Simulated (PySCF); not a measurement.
**quartet OF at 6 levels**

We compute a comparison of 6 runs (UHF/3-21G, U-revPBE/aug-cc-pVTZ, U-wB97M-V/aug-cc-pVTZ, UBLYP/aug-cc-pVTZ, UPBE/aug-cc-pVTZ, UTPSS/aug-cc-pVTZ) of quartet OF. Input form: a Python script.

The calculation is run with PySCF 2.14.0.

3 further runs of the same task are left out: 3 set aside as unsound or not needed. Runs told in other sessions of the task aren't counted.

## (1) The molecule

The species is OF (2 atoms), meant as a quartet with charge 0. As SMILES of the parent species, `[O]F`. Geometry: relaxed at GFN2-xTB. That shape belongs to the parent species and isn't relaxed for this state.

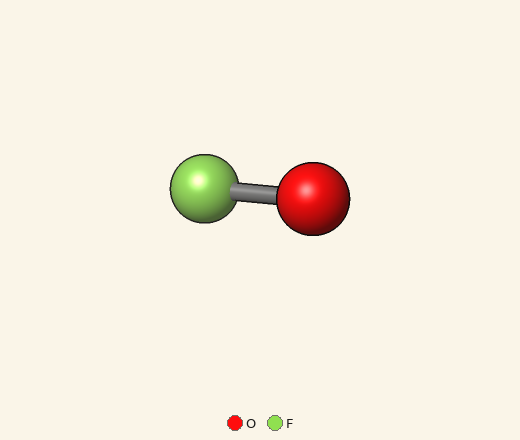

Viewed from a chosen angle; oxygen red, fluorine green.

## (2) A single-point energy at UHF/3-21G (run 1)

calc.py

```python
from pyscf import gto

mol = gto.Mole()
mol.atom = '''
O      0.000000     0.000000     0.000000
F      0.000000     0.000000     2.453715
'''
mol.charge = 0
mol.basis = '3-21g'
mol.max_memory = 1860
mol.verbose = 3
mol.spin = 3
mol.unit = 'bohr'
mol.build()

myscf = mol.UHF()
myscf.conv_tol = 1e-10
myscf.kernel()
if not myscf.converged:
    myscf = myscf.newton().run(myscf.mo_coeff, myscf.mo_occ)

e_final = myscf.e_tot
print('E(%s) = %.9f' % ('HF', e_final))
```

Launch:

```bash
OMP_NUM_THREADS=1 python calc.py
```

Standard output:

```text
WARN: HOMO 0.0945755909550186 >= LUMO -0.316943697944216

converged SCF energy = -173.030776310459  <S^2> = 3.7625095  2S+1 = 4.0062499
E(HF) = -173.030776310
```

It took 0.91 s on 1 thread of Intel Xeon Platinum 8488C (Sapphire Rapids), shared host; peak memory 0.12 GiB.

## (3) The energy at U-revPBE/aug-cc-pVTZ (run 2)

job.py

```python
from pyscf import gto, dft

mol = gto.M(
    atom='O 0.000000 0.000000 0.000000; F 0.000000 0.000000 1.298450',
    spin=3,
    max_memory=1860,
    basis='aug-cc-pvtz',
    verbose=3,
    charge=0,
)

mf = dft.UKS(mol)
mf.xc = 'revpbe'
mf.conv_tol = 1e-10
mf.grids.level = 5
mf.kernel()
if not mf.converged:
    mf = mf.newton().run(mf.mo_coeff, mf.mo_occ)

e_tot = mf.e_tot
print('E = %.10f Eh' % e_tot)
```

Launch:

```bash
OMP_NUM_THREADS=1 python job.py
```

Standard output:

```text
WARN: HOMO -0.0342190390536299 >= LUMO -0.287125431688667

WARN: HOMO -0.124412445479287 >= LUMO -0.273169868465793

WARN: HOMO -0.0785600019200459 >= LUMO -0.225302700916933

WARN: HOMO -0.0836199574509617 >= LUMO -0.229605341920962

WARN: HOMO -0.08492220870016 >= LUMO -0.228274974847702

WARN: HOMO -0.0828629662496407 >= LUMO -0.22535347116574

WARN: HOMO -0.0836060449508871 >= LUMO -0.226110037530399

WARN: HOMO -0.0835952733529908 >= LUMO -0.22610207644186

WARN: HOMO -0.0835855001895993 >= LUMO -0.226090868197605

WARN: HOMO -0.0835854525676893 >= LUMO -0.226090805451447

WARN: HOMO -0.083585463910163 >= LUMO -0.22609099989612

converged SCF energy = -174.727317553678  <S^2> = 3.7556967  2S+1 = 4.0028474
E = -174.7273175537 Eh
```

Run time: 8.4 s. Hardware: 1 thread of Intel Xeon Platinum 8488C (Sapphire Rapids), shared host; peak memory 0.43 GiB.

Runs 3 to 4 aren't shown in full; the table further down has their settings and results.

## (4) A single-point energy at UPBE/aug-cc-pVTZ (run 5)

run.py

```python
from pyscf import gto, dft

system = gto.Mole()
system.atom = [
    ('O', (0.000000, 0.000000, 0.000000)),
    ('F', (0.000000, 0.000000, 1.298450)),
]
system.verbose = 4
system.basis = 'aug-cc-pvtz'
system.max_memory = 1860
system.charge = 0
system.spin = 3
system.build()

mf = dft.UKS(system)
mf.xc = 'pbe'
mf.grids.level = 5
mf.conv_tol = 1e-10
mf.kernel()
if not mf.converged:
    mf = mf.newton().run(mf.mo_coeff, mf.mo_occ)

e_tot = mf.e_tot
print('E = %.10f Eh' % e_tot)
```

Launch:

```bash
OMP_NUM_THREADS=1 python run.py
```

Standard output:

```text
PySCF version 2.14.0

[INPUT] num. atoms = 2
[INPUT] num. electrons = 17
[INPUT] charge = 0
[INPUT] spin (= nelec alpha-beta = 2S) = 3
[INPUT] symmetry False subgroup None
[INPUT] Mole.unit = angstrom
[INPUT] Symbol           X                Y                Z      unit          X                Y                Z       unit  Magmom
[INPUT]  1 O      0.000000000000   0.000000000000   0.000000000000 AA    0.000000000000   0.000000000000   0.000000000000 Bohr   0.0
[INPUT]  2 F      0.000000000000   0.000000000000   1.298450000000 AA    0.000000000000   0.000000000000   2.453714886442 Bohr   0.0

nuclear repulsion = 29.3432624946975
number of shells = 26
number of NR pGTOs = 116
number of NR cGTOs = 92
basis = aug-cc-pvtz
ecp = {}

[... 37 lines left out ...]
[... the frontier-level lines of each cycle are left out ...]
[... 5 lines left out ...]
[... 5 lines left out ...]
[... 5 lines left out ...]
[... 5 lines left out ...]
[... 5 lines left out ...]
[... 5 lines left out ...]

cycle= 7 E= -174.612148807354  delta_E= -2.06e-06  |g|= 0.000239  |ddm|= 0.0101


cycle= 8 E= -174.612148827697  delta_E= -2.03e-08  |g|= 3.79e-05  |ddm|= 0.000151


cycle= 9 E= -174.612148828359  delta_E= -6.63e-10  |g|= 6.15e-06  |ddm|= 0.000158


cycle= 10 E= -174.612148828372  delta_E= -1.28e-11  |g|= 1.5e-06  |ddm|= 3.26e-06


Extra cycle  E= -174.61214882836  delta_E= 1.17e-11  |g|= 6.02e-06  |ddm|= 3.96e-06
converged SCF energy = -174.61214882836  <S^2> = 3.7551983  2S+1 = 4.0025983
E = -174.6121488284 Eh
```

Wall time 8.1 s (1 thread of Intel Xeon Platinum 8488C (Sapphire Rapids), shared host); peak memory 0.43 GiB.

## (5) A single-point energy at UTPSS/aug-cc-pVTZ (run 6)

job.py

```python
from pyscf import gto, dft

molecule = gto.Mole()
molecule.atom = [
    ('O', (0.000000, 0.000000, 0.000000)),
    ('F', (0.000000, 0.000000, 1.298450)),
]
molecule.verbose = 4
molecule.max_memory = 1860
molecule.basis = 'aug-cc-pvtz'
molecule.spin = 3
molecule.charge = 0
molecule.build()

ks = dft.UKS(molecule)
ks.xc = 'tpss'
ks.conv_tol = 1e-10
ks.grids.level = 5
ks.kernel()
if not ks.converged:
    ks = ks.newton().run(ks.mo_coeff, ks.mo_occ)

e_tot = ks.e_tot
print(f'total energy: {e_tot:.8f} hartree')
```

Launch:

```bash
OMP_NUM_THREADS=1 python job.py
```

Standard output:

```text
PySCF version 2.14.0

[INPUT] num. atoms = 2
[INPUT] num. electrons = 17
[INPUT] charge = 0
[INPUT] spin (= nelec alpha-beta = 2S) = 3
[INPUT] symmetry False subgroup None
[INPUT] Mole.unit = angstrom
[INPUT] Symbol           X                Y                Z      unit          X                Y                Z       unit  Magmom
[INPUT]  1 O      0.000000000000   0.000000000000   0.000000000000 AA    0.000000000000   0.000000000000   0.000000000000 Bohr   0.0
[INPUT]  2 F      0.000000000000   0.000000000000   1.298450000000 AA    0.000000000000   0.000000000000   2.453714886442 Bohr   0.0

nuclear repulsion = 29.3432624946975
number of shells = 26
number of NR pGTOs = 116
number of NR cGTOs = 92
basis = aug-cc-pvtz
ecp = {}

[... 35 lines left out ...]
[... the frontier-level lines of each cycle are left out ...]
[... 5 lines left out ...]
[... 5 lines left out ...]
[... 5 lines left out ...]
[... 5 lines left out ...]
[... 5 lines left out ...]
[... 5 lines left out ...]

cycle= 7 E= -174.792260392981  delta_E= -1.63e-06  |g|= 0.000602  |ddm|= 0.00923


cycle= 8 E= -174.792260517957  delta_E= -1.25e-07  |g|= 5.84e-05  |ddm|= 0.000641


cycle= 9 E= -174.792260519068  delta_E= -1.11e-09  |g|= 1.28e-05  |ddm|= 0.000194


cycle= 10 E= -174.792260519136  delta_E= -6.75e-11  |g|= 1.64e-06  |ddm|= 3.74e-05


Extra cycle  E= -174.792260519124  delta_E= 1.15e-11  |g|= 5.98e-06  |ddm|= 4.68e-06
converged SCF energy = -174.792260519124  <S^2> = 3.756527  2S+1 = 4.0032622
total energy: -174.79226052 hartree
```

It took 19 s on 1 thread of Intel Xeon Platinum 8488C (Sapphire Rapids), shared host; peak memory 0.48 GiB.

## (6) The series

```tsv
run	level	integration grid	nlc grid	energy (Eh)	dipole moment (D)	HOMO energy (eV)	⟨S²⟩	wall time
1	UHF/3-21G	–	–	-173.030776	1.17	-9.63	3.763	0.91 s
2	U-revPBE/aug-cc-pVTZ	5	–	-174.727318	0.14	-2.27	3.756	8.4 s
3	U-wB97M-V/aug-cc-pVTZ	5	1	-174.722277	0.41	-6.51	3.760	31 s
4	UBLYP/aug-cc-pVTZ	5	–	-174.770187	0.15	-2.33	3.756	7.8 s
5	UPBE/aug-cc-pVTZ	5	–	-174.612149	0.14	-2.33	3.755	8.1 s
6	UTPSS/aug-cc-pVTZ	5	–	-174.792261	0.20	-2.36	3.757	19 s
```

## (7) Outcome

| quantity | value |
| --- | --- |
| run 6: total energy | -174.79226 Eh |
| run 6: dipole moment | 0.20 D |
| run 6: HOMO energy (highest over α and β) | -2.36 eV |
| run 6: ⟨S²⟩ | 3.757 |

The dipole moment (its size) runs from 0.14 D (UPBE/aug-cc-pVTZ) to 1.17 D (UHF/3-21G). The two ends differ in method and basis. Totals of different functionals can't be ranked against each other. All runs together took 75 s, the longest 31 s.
